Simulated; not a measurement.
## SnC₆₂: nudged elastic band (part 1 of 2)

System: SnC₆₂ (defect cell, 63 atoms in the cell).
Method: DFT, PBEsol, PAW, plane waves.

The run did not end well.

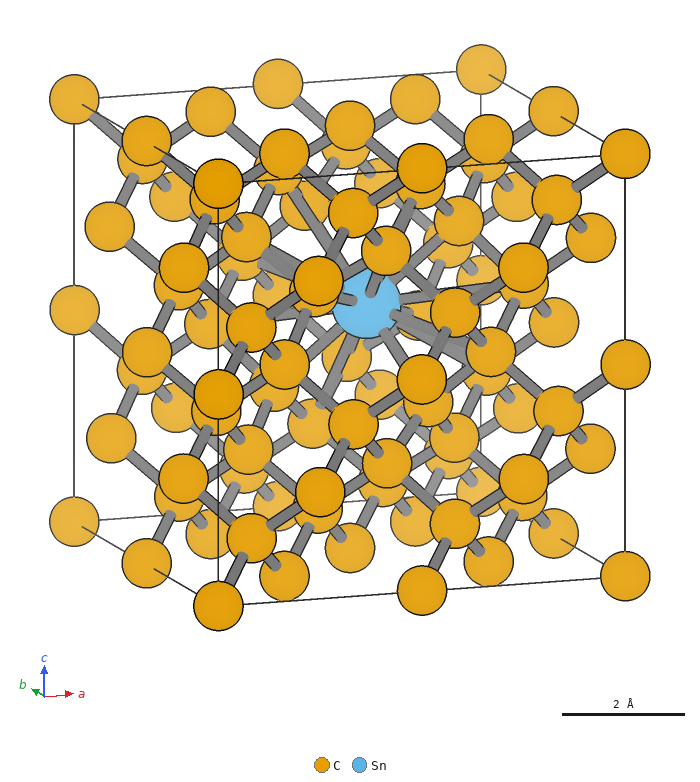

The structure as given in the input (ball-and-stick view of the cell of the calculation, seen slightly off an axis). An atom can appear more than once, as a periodic image.

Input:
```yaml
crystal:
  lattice:
    - [7.107606, 0.000000, 0.000000]
    - [0.000000, 7.107606, 0.000000]
    - [0.000000, 0.000000, 7.107606]
  atoms:
    - { symbol: C, position: [0.000978, 0.000044, 0.000590] }
    - { symbol: C, position: [0.002003, 0.001073, 0.501394] }
    - { symbol: C, position: [0.001999, 0.500843, 0.001618] }
    - { symbol: C, position: [0.002968, 0.500710, 0.501255] }
    - { symbol: C, position: [0.501771, 0.001067, 0.001621] }
    - { symbol: C, position: [0.501633, 0.002041, 0.501256] }
    - { symbol: C, position: [0.501634, 0.500706, 0.002595] }
    - { symbol: C, position: [0.127349, 0.126422, 0.126966] }
    - { symbol: C, position: [0.126318, 0.125388, 0.626154] }
    - { symbol: C, position: [0.126321, 0.625610, 0.125933] }
    - { symbol: C, position: [0.125339, 0.625748, 0.626305] }
    - { symbol: C, position: [0.626539, 0.125389, 0.125935] }
    - { symbol: C, position: [0.626678, 0.124418, 0.626296] }
    - { symbol: C, position: [0.626688, 0.625747, 0.124967] }
    - { symbol: C, position: [0.252258, 0.251332, 0.003818] }
    - { symbol: C, position: [0.252938, 0.252012, 0.504280] }
    - { symbol: C, position: [0.247956, 0.751589, 0.003471] }
    - { symbol: C, position: [0.246510, 0.756646, 0.499752] }
    - { symbol: C, position: [0.752523, 0.247025, 0.003472] }
    - { symbol: C, position: [0.757576, 0.245579, 0.499725] }
    - { symbol: C, position: [0.749785, 0.748856, 0.998419] }
    - { symbol: C, position: [0.762707, 0.761772, 0.482345] }
    - { symbol: C, position: [0.378536, 0.377602, 0.129139] }
    - { symbol: C, position: [0.365610, 0.364696, 0.645209] }
    - { symbol: C, position: [0.375799, 0.879434, 0.124085] }
    - { symbol: C, position: [0.370742, 0.880882, 0.627822] }
    - { symbol: C, position: [0.880365, 0.374875, 0.124084] }
    - { symbol: C, position: [0.881801, 0.369807, 0.627797] }
    - { symbol: C, position: [0.876059, 0.875127, 0.123740] }
    - { symbol: C, position: [0.875381, 0.874450, 0.623271] }
    - { symbol: C, position: [0.252263, 0.003267, 0.251877] }
    - { symbol: C, position: [0.247954, 0.002919, 0.752138] }
    - { symbol: C, position: [0.252939, 0.503727, 0.252559] }
    - { symbol: C, position: [0.246503, 0.499183, 0.757203] }
    - { symbol: C, position: [0.752520, 0.002921, 0.247573] }
    - { symbol: C, position: [0.749782, 0.997869, 0.749402] }
    - { symbol: C, position: [0.757583, 0.499182, 0.246124] }
    - { symbol: C, position: [0.762702, 0.481788, 0.762322] }
    - { symbol: C, position: [0.378533, 0.128593, 0.378154] }
    - { symbol: C, position: [0.375793, 0.123534, 0.879981] }
    - { symbol: C, position: [0.365613, 0.644664, 0.365234] }
    - { symbol: C, position: [0.370741, 0.627276, 0.881436] }
    - { symbol: C, position: [0.880364, 0.123537, 0.375413] }
    - { symbol: C, position: [0.876054, 0.123193, 0.875671] }
    - { symbol: C, position: [0.881809, 0.627269, 0.370352] }
    - { symbol: C, position: [0.875378, 0.622729, 0.874997] }
    - { symbol: C, position: [0.004199, 0.251336, 0.251882] }
    - { symbol: C, position: [0.003845, 0.247025, 0.752136] }
    - { symbol: C, position: [0.003854, 0.751579, 0.247567] }
    - { symbol: C, position: [0.998795, 0.748854, 0.749403] }
    - { symbol: C, position: [0.504664, 0.252008, 0.252555] }
    - { symbol: C, position: [0.500115, 0.245571, 0.757198] }
    - { symbol: C, position: [0.500133, 0.756645, 0.246132] }
    - { symbol: C, position: [0.482742, 0.761768, 0.762327] }
    - { symbol: C, position: [0.129521, 0.377609, 0.378157] }
    - { symbol: C, position: [0.124458, 0.374872, 0.879987] }
    - { symbol: C, position: [0.124466, 0.879428, 0.375411] }
    - { symbol: C, position: [0.124124, 0.875124, 0.875673] }
    - { symbol: C, position: [0.645591, 0.364692, 0.365222] }
    - { symbol: C, position: [0.628184, 0.369801, 0.881428] }
    - { symbol: C, position: [0.628195, 0.880885, 0.370359] }
    - { symbol: C, position: [0.623654, 0.874449, 0.874998] }
    - { symbol: Sn, position: [0.564154, 0.563228, 0.563794] }
  symmetry: { detect: false }
kpoints:
  mp_grid: { grid: [1, 1, 1], shift: [0.25, 0.25, 0.25] }
hamiltonian:
  xc: pbesol
scf:
  occupations: { method: fermi_dirac, width: 0.01 }
neb:
  images: 5
  f_tol: 0.06
  max_iterations: 90
  relax_end_points: true
  final_atoms:
    - { symbol: C, position: [0.000978, 0.000044, 0.000590] }
    - { symbol: C, position: [0.002003, 0.001073, 0.501394] }
    - { symbol: C, position: [0.001999, 0.500843, 0.001618] }
    - { symbol: C, position: [0.002968, 0.500710, 0.501255] }
    - { symbol: C, position: [0.501771, 0.001067, 0.001621] }
    - { symbol: C, position: [0.501633, 0.002041, 0.501256] }
    - { symbol: C, position: [0.501634, 0.500706, 0.002595] }
    - { symbol: C, position: [0.127349, 0.126422, 0.126966] }
    - { symbol: C, position: [0.126318, 0.125388, 0.626154] }
    - { symbol: C, position: [0.126321, 0.625610, 0.125933] }
    - { symbol: C, position: [0.125339, 0.625748, 0.626305] }
    - { symbol: C, position: [0.626539, 0.125389, 0.125935] }
    - { symbol: C, position: [0.626678, 0.124418, 0.626296] }
    - { symbol: C, position: [0.626688, 0.625747, 0.124967] }
    - { symbol: C, position: [0.252258, 0.251332, 0.003818] }
    - { symbol: C, position: [0.252938, 0.252012, 0.504280] }
    - { symbol: C, position: [0.247956, 0.751589, 0.003471] }
    - { symbol: C, position: [0.246510, 0.756646, 0.499752] }
    - { symbol: C, position: [0.752523, 0.247025, 0.003472] }
    - { symbol: C, position: [0.757576, 0.245579, 0.499725] }
    - { symbol: C, position: [0.749785, 0.748856, 0.998419] }
    - { symbol: C, position: [0.762707, 0.761772, 0.482345] }
    - { symbol: C, position: [0.378536, 0.377602, 0.129139] }
    - { symbol: C, position: [0.365610, 0.364696, 0.645209] }
    - { symbol: C, position: [0.375799, 0.879434, 0.124085] }
    - { symbol: C, position: [0.370742, 0.880882, 0.627822] }
    - { symbol: C, position: [0.880365, 0.374875, 0.124084] }
    - { symbol: C, position: [0.881801, 0.369807, 0.627797] }
    - { symbol: C, position: [0.876059, 0.875127, 0.123740] }
    - { symbol: C, position: [0.875381, 0.874450, 0.623271] }
    - { symbol: C, position: [0.252263, 0.003267, 0.251877] }
    - { symbol: C, position: [0.247954, 0.002919, 0.752138] }
    - { symbol: C, position: [0.252939, 0.503727, 0.252559] }
    - { symbol: C, position: [0.246503, 0.499183, 0.757203] }
    - { symbol: C, position: [0.752520, 0.002921, 0.247573] }
    - { symbol: C, position: [0.749782, 0.997869, 0.749402] }
    - { symbol: C, position: [0.757583, 0.499182, 0.246124] }
    - { symbol: C, position: [0.762702, 0.481788, 0.762322] }
    - { symbol: C, position: [0.378533, 0.128593, 0.378154] }
    - { symbol: C, position: [0.375793, 0.123534, 0.879981] }
    - { symbol: C, position: [0.365613, 0.644664, 0.365234] }
    - { symbol: C, position: [0.370741, 0.627276, 0.881436] }
    - { symbol: C, position: [0.880364, 0.123537, 0.375413] }
    - { symbol: C, position: [0.876054, 0.123193, 0.875671] }
    - { symbol: C, position: [0.881809, 0.627269, 0.370352] }
    - { symbol: C, position: [0.875378, 0.622729, 0.874997] }
    - { symbol: C, position: [0.004199, 0.251336, 0.251882] }
    - { symbol: C, position: [0.003845, 0.247025, 0.752136] }
    - { symbol: C, position: [0.003854, 0.751579, 0.247567] }
    - { symbol: C, position: [0.998795, 0.748854, 0.749403] }
    - { symbol: C, position: [0.504664, 0.252008, 0.252555] }
    - { symbol: C, position: [0.500115, 0.245571, 0.757198] }
    - { symbol: C, position: [0.500133, 0.756645, 0.246132] }
    - { symbol: C, position: [0.482742, 0.761768, 0.762327] }
    - { symbol: C, position: [0.129521, 0.377609, 0.378157] }
    - { symbol: C, position: [0.124458, 0.374872, 0.879987] }
    - { symbol: C, position: [0.124466, 0.879428, 0.375411] }
    - { symbol: C, position: [0.124124, 0.875124, 0.875673] }
    - { symbol: C, position: [0.645591, 0.364692, 0.365222] }
    - { symbol: C, position: [0.628184, 0.369801, 0.881428] }
    - { symbol: C, position: [0.628195, 0.880885, 0.370359] }
    - { symbol: C, position: [0.623654, 0.874449, 0.874998] }
    - { symbol: Sn, position: [0.500000, 0.500000, 0.500000] }
```

Machine: 1 × NVIDIA H100 80GB HBM3, 4 threads of AMD EPYC, 65 GiB of memory available, shared host.

Run as:
```bash
dft run in.yaml --threads 4 --pin off --max-ram 61750MiB --runs-dir r --events-out ev --progress --plain --backend cuda --devices 0, --max-vram 37GiB
```

The program's output:
```
Pseudopotentials: kind: paw
Functional definition: PBEsol
  exchange = pbesol_x
  correlation = pbesol_c
parallel-image band execution: 3 concurrent image workers
NEB image 0
Crystal: 63 atoms, lattice volume = 359.062 Å³
Basis set: ecut = 420 eV, 7075 PW (Γ), exchange–correlation on 96×96×96 points (8 copies of the dense FFT grid, shifted against one another)
Bands: 194, of which v1, the nominal top of the filled ones, is band 131 counted from 1 (130 counted from 0)
Symmetry: 1 space group operations
k-points: 1
Non-local potential: C, projectors of the file, l = 0: 2, l = 1: 2, l = 2: 1
Non-local potential: Sn, projectors of the file, l = 0: 2, l = 1: 2, l = 2: 2, l = 3: 2
PAW form: soft (Blöchl's): semilocal exchange-correlation on the pseudo side does not see the compensation charge
PAW frozen core: C, regenerated for the run's functional, and the local potential with it (the file was generated under x = pbe(κ = 0.804, μ = 0.2195149727645171), c = pbe(β = 0.06672455060314922))
PAW frozen core: Sn, regenerated for the run's functional, and the local potential with it (the file was generated under x = pbe(κ = 0.804, μ = 0.2195149727645171), c = pbe(β = 0.06672455060314922))
PAW one-centre angular grid: C, 110 points (default); XC on 64 Gauss nodes
PAW one-centre angular grid: Sn, 590 points (default); XC on 64 Gauss nodes
Initial density: superposition of atomic densities (neutral atoms: chi_scale 0, normalization atom), corrected by the library's trained network
Initial wavefunctions: pseudopotential atomic-orbital guess
Functional: x = pbesol(κ = 0.804, μ = 0.12345679012345678), c = pbesol(β = 0.046)
SCF iter   1: F=—  HF=-21232.197169 eV  |F-HF|=—  |Δ(HF+E_count)|=         —  Δρ=8.63e-3  dr2=3.82e-1  ethr=1.77e-3  ⟨swp⟩=6.0  Hψ=880  notcnv=0  defer=24
preconditioner: auto → Kerker (q_TF=auto, 2.589 Å⁻¹)  [metal: Δε(μ)=0.001 eV  Ē_g=17.334 eV  σ=0.010 eV  W_gap=0.02  n_scr=92 (ndim 8)  ℏωp=31.7 eV  f_vac=0.000  D(μ)=99.97/eV (n_scr^D=2108)]
SCF iter   2: F=—  HF=-21232.145225 eV  |F-HF|=—  |Δ(HF+E_count)|=   5.19e-2  Δρ=5.20e-3  dr2=1.86e-1  ethr=1.46e-4  ⟨swp⟩=2.0  Hψ=231  notcnv=0  defer=52
SCF iter   3: F=—  HF=-21232.101462 eV  |F-HF|=—  |Δ(HF+E_count)|=   4.38e-2  Δρ=1.84e-3  dr2=2.64e-2  ethr=7.10e-5  ⟨swp⟩=4.0  Hψ=283  notcnv=0  defer=53
SCF iter   4: F=—  HF=-21232.099318 eV  |F-HF|=—  |Δ(HF+E_count)|=   2.14e-3  Δρ=2.58e-3  dr2=3.39e-2  ethr=1.01e-5  ⟨swp⟩=3.0  Hψ=168  notcnv=0  defer=53
SCF iter   5: F=—  HF=-21232.096866 eV  |F-HF|=—  |Δ(HF+E_count)|=   2.45e-3  Δρ=4.42e-4  dr2=1.65e-3  ethr=1.01e-5  ⟨swp⟩=2.0  Hψ=150  notcnv=0  defer=53
SCF iter   6: F=—  HF=-21232.097947 eV  |F-HF|=—  |Δ(HF+E_count)|=   1.08e-3  Δρ=1.66e-4  dr2=3.01e-4  ethr=6.30e-7  ⟨swp⟩=2.0  Hψ=272  notcnv=0  defer=53
SCF iter   7: F=—  HF=-21232.097491 eV  |F-HF|=—  |Δ(HF+E_count)|=   4.55e-4  Δρ=2.06e-4  dr2=1.95e-4  ethr=1.15e-7  ⟨swp⟩=2.0  Hψ=194  notcnv=0  defer=53
SCF iter   8: F=—  HF=-21232.097896 eV  |F-HF|=—  |Δ(HF+E_count)|=   4.05e-4  Δρ=1.51e-4  dr2=1.03e-4  ethr=7.45e-8  ⟨swp⟩=1.0  Hψ=141  notcnv=0  defer=53
SCF iter   9: F=—  HF=-21232.097892 eV  |F-HF|=—  |Δ(HF+E_count)|=   4.47e-6  Δρ=6.42e-5  dr2=1.99e-5  ethr=3.94e-8  ⟨swp⟩=1.0  Hψ=141  notcnv=0  defer=53
SCF iter  10: F=—  HF=-21232.098763 eV  |F-HF|=—  |Δ(HF+E_count)|=   8.72e-4  Δρ=1.51e-5  dr2=1.17e-6  ethr=7.58e-9  ⟨swp⟩=1.0  Hψ=194  notcnv=0  defer=53
SCF iter  11: F=-21232.098763 eV  HF=-21232.098763 eV  |F-HF|=1.99e-8  |Δ(HF+E_count)|=   1.16e-7  Δρ=1.87e-6  dr2=2.40e-8  ethr=3.82e-11  ⟨swp⟩=3.0  Hψ=569  notcnv=0
SCF 1 converged in 11 iterations: F = -21232.098763 eV  dr2 = 2.40e-8
  greatest PAW one-centre occupation: 0.992 electrons in one spin orbital (limit 2), on the Sn atom at site 62 (counted from 0), in its partial waves of l = 2
NSCF: frozen V_eff on 1 k-points
NEB image 6
SCF iter   1: F=—  HF=-21224.241354 eV  |F-HF|=—  |Δ(HF+E_count)|=         —  Δρ=1.10e-2  dr2=5.55e-1  ethr=1.77e-3  ⟨swp⟩=7.0  Hψ=896  notcnv=0  defer=47
preconditioner: auto → Kerker (q_TF=auto, 2.589 Å⁻¹)  [metal: Δε(μ)=0.004 eV  Ē_g=17.376 eV  σ=0.010 eV  W_gap=0.09  n_scr=92 (ndim 8)  ℏωp=31.7 eV  f_vac=0.000  D(μ)=99.20/eV (n_scr^D=2102)]
SCF iter   2: F=—  HF=-21224.161472 eV  |F-HF|=—  |Δ(HF+E_count)|=   7.99e-2  Δρ=6.78e-3  dr2=2.81e-1  ethr=2.12e-4  ⟨swp⟩=2.0  Hψ=247  notcnv=0  defer=53
SCF iter   3: F=—  HF=-21224.116782 eV  |F-HF|=—  |Δ(HF+E_count)|=   4.47e-2  Δρ=1.30e-2  dr2=9.04e-1  ethr=1.07e-4  ⟨swp⟩=4.0  Hψ=286  notcnv=0  defer=53  recentre
SCF iter   4: F=—  HF=-21224.097668 eV  |F-HF|=—  |Δ(HF+E_count)|=   1.91e-2  Δρ=1.44e-3  dr2=2.86e-2  ethr=1.07e-4  ⟨swp⟩=2.0  Hψ=142  notcnv=0  defer=53
SCF iter   5: F=—  HF=-21224.090962 eV  |F-HF|=—  |Δ(HF+E_count)|=   6.71e-3  Δρ=1.62e-3  dr2=1.56e-2  ethr=1.09e-5  ⟨swp⟩=3.0  Hψ=209  notcnv=0  defer=53
SCF iter   6: F=—  HF=-21224.090035 eV  |F-HF|=—  |Δ(HF+E_count)|=   9.28e-4  Δρ=2.50e-3  dr2=3.38e-2  ethr=5.94e-6  ⟨swp⟩=2.0  Hψ=142  notcnv=0  defer=53
SCF iter   7: F=—  HF=-21224.088874 eV  |F-HF|=—  |Δ(HF+E_count)|=   1.16e-3  Δρ=6.48e-4  dr2=2.62e-3  ethr=5.94e-6  ⟨swp⟩=1.0  Hψ=141  notcnv=0  defer=53
NSCF: frozen V_eff on 1 k-points
NEB end point (image 0): max|allowed force component| = 7.429e-3 eV/Å (the criterion of neb.relax_end_points is 1.200e-2)
NEB end point (image 6): max|allowed force component| = 1.037e1 eV/Å (the criterion of neb.relax_end_points is 1.200e-2)
NEB image 0, for its relaxation
Initial density: handed on by an earlier stage of this run
Initial wavefunctions: those handed on with the density
preconditioner: auto → Kerker (q_TF=auto, 2.589 Å⁻¹)  [metal: Δε(μ)=0.000 eV  Ē_g=17.333 eV  σ=0.010 eV  W_gap=0.00  n_scr=92 (ndim 8)  ℏωp=31.7 eV  f_vac=0.000  D(μ)=100.00/eV (n_scr^D=2108)]
NEB image 0, for its relaxation
NEB image 0, for its relaxation
preconditioner: auto → Kerker (q_TF=auto, 2.589 Å⁻¹)  [metal: Δε(μ)=0.003 eV  Ē_g=17.333 eV  σ=0.010 eV  W_gap=0.08  n_scr=92 (ndim 8)  ℏωp=31.7 eV  f_vac=0.000  D(μ)=99.28/eV (n_scr^D=2108)]
NEB image 0, for its relaxation
preconditioner: auto → Kerker (q_TF=auto, 2.589 Å⁻¹)  [metal: Δε(μ)=0.002 eV  Ē_g=17.333 eV  σ=0.010 eV  W_gap=0.04  n_scr=92 (ndim 8)  ℏωp=31.7 eV  f_vac=0.000  D(μ)=99.85/eV (n_scr^D=2108)]
NEB image 0, for its relaxation
preconditioner: auto → Kerker (q_TF=auto, 2.589 Å⁻¹)  [metal: Δε(μ)=0.005 eV  Ē_g=17.333 eV  σ=0.010 eV  W_gap=0.12  n_scr=92 (ndim 8)  ℏωp=31.7 eV  f_vac=0.000  D(μ)=98.67/eV (n_scr^D=2102)]
NEB image 0, for its relaxation
NEB image 0, for its relaxation
preconditioner: auto → Kerker (q_TF=auto, 2.589 Å⁻¹)  [metal: Δε(μ)=0.001 eV  Ē_g=17.333 eV  σ=0.010 eV  W_gap=0.03  n_scr=92 (ndim 8)  ℏωp=31.7 eV  f_vac=0.000  D(μ)=99.91/eV (n_scr^D=2108)]
NEB image 0, for its relaxation
preconditioner: auto → Kerker (q_TF=auto, 2.589 Å⁻¹)  [metal: Δε(μ)=0.001 eV  Ē_g=17.333 eV  σ=0.010 eV  W_gap=0.01  n_scr=92 (ndim 8)  ℏωp=31.7 eV  f_vac=0.000  D(μ)=99.98/eV (n_scr^D=2108)]
NEB image 0, for its relaxation
preconditioner: auto → Kerker (q_TF=auto, 2.589 Å⁻¹)  [metal: Δε(μ)=0.002 eV  Ē_g=17.333 eV  σ=0.010 eV  W_gap=0.04  n_scr=92 (ndim 8)  ℏωp=31.7 eV  f_vac=0.000  D(μ)=99.81/eV (n_scr^D=2108)]
NEB image 0, for its relaxation
preconditioner: auto → Kerker (q_TF=auto, 2.589 Å⁻¹)  [metal: Δε(μ)=0.002 eV  Ē_g=17.333 eV  σ=0.010 eV  W_gap=0.05  n_scr=92 (ndim 8)  ℏωp=31.7 eV  f_vac=0.000  D(μ)=99.74/eV (n_scr^D=2108)]
NEB image 0, for its relaxation
NEB image 0, for its relaxation
NEB image 0, for its relaxation
preconditioner: auto → Kerker (q_TF=auto, 2.589 Å⁻¹)  [metal: Δε(μ)=0.001 eV  Ē_g=17.333 eV  σ=0.010 eV  W_gap=0.02  n_scr=92 (ndim 8)  ℏωp=31.7 eV  f_vac=0.000  D(μ)=99.94/eV (n_scr^D=2108)]
NEB image 0, for its relaxation
preconditioner: auto → Kerker (q_TF=auto, 2.589 Å⁻¹)  [metal: Δε(μ)=0.001 eV  Ē_g=17.333 eV  σ=0.010 eV  W_gap=0.03  n_scr=92 (ndim 8)  ℏωp=31.7 eV  f_vac=0.000  D(μ)=99.93/eV (n_scr^D=2108)]
NEB image 0, for its relaxation
NEB image 0, for its relaxation
preconditioner: auto → Kerker (q_TF=auto, 2.589 Å⁻¹)  [metal: Δε(μ)=0.004 eV  Ē_g=17.333 eV  σ=0.010 eV  W_gap=0.09  n_scr=92 (ndim 8)  ℏωp=31.7 eV  f_vac=0.000  D(μ)=99.12/eV (n_scr^D=2102)]
NEB image 0, for its relaxation
preconditioner: auto → Kerker (q_TF=auto, 2.589 Å⁻¹)  [metal: Δε(μ)=0.003 eV  Ē_g=17.333 eV  σ=0.010 eV  W_gap=0.07  n_scr=92 (ndim 8)  ℏωp=31.7 eV  f_vac=0.000  D(μ)=99.56/eV (n_scr^D=2108)]
NEB image 0, for its relaxation
preconditioner: auto → Kerker (q_TF=auto, 2.589 Å⁻¹)  [metal: Δε(μ)=0.003 eV  Ē_g=17.333 eV  σ=0.010 eV  W_gap=0.06  n_scr=92 (ndim 8)  ℏωp=31.7 eV  f_vac=0.000  D(μ)=99.60/eV (n_scr^D=2108)]
NEB image 0, for its relaxation
preconditioner: auto → Kerker (q_TF=auto, 2.589 Å⁻¹)  [metal: Δε(μ)=0.000 eV  Ē_g=17.333 eV  σ=0.010 eV  W_gap=0.01  n_scr=92 (ndim 8)  ℏωp=31.7 eV  f_vac=0.000  D(μ)=100.00/eV (n_scr^D=2108)]
```

Run time: the PBEsol path search behind this (63 atoms in its input) lasted 2.6 min of wall time on one NVIDIA H100 GPU, with 4 threads of AMD EPYC 7R13. The machine was shared, so the time is rough. The program was a development build.
